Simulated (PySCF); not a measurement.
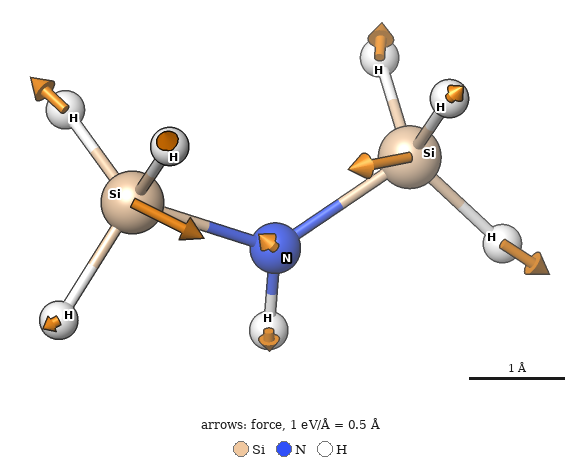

Starting geometry of Si2NH7 with the computed forces as orange arrows. The picture is a ball-and-stick view, seen at a tilt.

The start comes from GFN2-xTB. Its atoms were then displaced at random by about 0.01 Å.

Level of theory: PySCF, PBE0-D3(BJ)/def2-SVP geometry optimisation, gas phase. 

### Is this structure relaxed? If not, where do the atoms go?

It isn't relaxed: the largest force vector, on a Si atom, is 1.72 eV/Å. The final displacements have little in common with the starting forces (cosine between the two patterns 0.01). The energy falls by 18.5 kJ/mol in 10 geometry steps. The largest move after the best rigid fit is that of an H atom, 0.74 Å. By element the largest moves are H 0.74 Å, N 0.35 Å, Si 0.08 Å. Among the contacts that change: H–Si 1.431 → 1.496 Å, H–Si 1.450 → 1.498 Å, H–Si 1.467 → 1.492 Å, N–Si 1.760 → 1.741 Å. Bond angles that change, for instance: H–Si–H 112.4° → 107.0°, N–Si–H 106.0° → 110.6°, H–Si–H 112.7° → 109.7°. Among other motions, groups turn about N–Si by about 40°, N–Si by about 35°.

Cost: the PBE0-D3(BJ)/def2-SVP geometry optimisation behind this (10 atoms in its input) took 22 s (wall time) on one thread of Arm Neoverse V1, with a peak memory of 0.37 GiB. The host was shared, so the time is rough.
